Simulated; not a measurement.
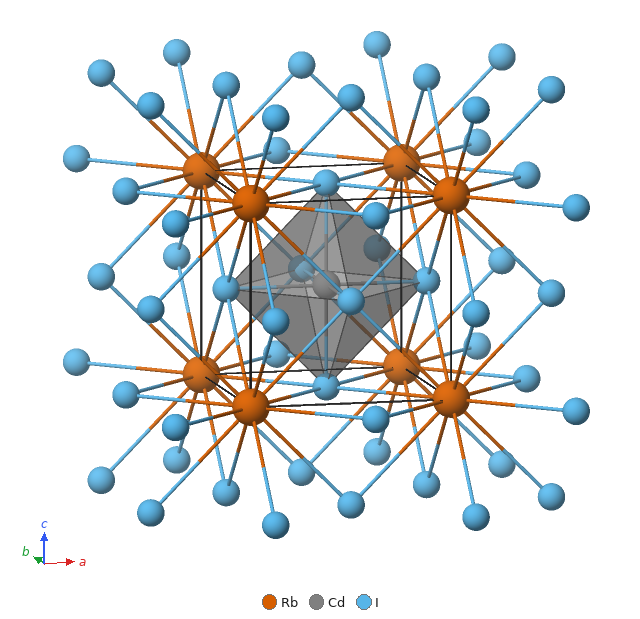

View slightly off an axis, drawn as a polyhedral model. The conventional unit cell is drawn as a box. Some neighbours outside the box are added.

RbCdI₃, cubic perovskite, space group Pm-3m (No. 221), a = 5.653 Å, b = 5.653 Å, c = 5.653 Å, α = 90.00°, β = 90.00°, γ = 90.00°. The structure was taken from a structure type filled with these elements by a generator (whether the compound takes this form wasn't checked). The cell was then strained or its atoms displaced on purpose. A calculation with the program used it as input.

This one geometry was computed with an electronic-structure code (DFT, plane waves, PAW) at three levels of theory: r2SCAN, PBE and HSE06. It was relaxed with r2SCAN and then strained.

Question: How does the band gap change with the level of theory?

Answer: PBE: a metal; r2SCAN: a gap of 0.34 eV, indirect; HSE06: a gap of 0.68 eV, indirect.

Question: Collect the results in a table.

Answer:
| level | cutoff (eV) | k-mesh of the run's cell | gap (eV) | pressure (GPa) |
| --- | --- | --- | --- | --- |
| r2SCAN | 500 | 4×4×4 | 0.34 | 5.0 |
| PBE | 420 | 4×4×4 | metal | 5.5 |
| HSE06 | 420 | 4×4×4 | 0.68 | 4.9 |

Gaps are taken on the k-mesh, the band path or extra points of each run.

Wall-clock times with 5 atoms in the input: PBE single point, 6.1 s; r2SCAN single point, 14 s; HSE06 single point, 5.4 min. They ran on 2 threads (processor not recorded). The times give a sense of scale, and aren't a controlled comparison. The program was a development build.
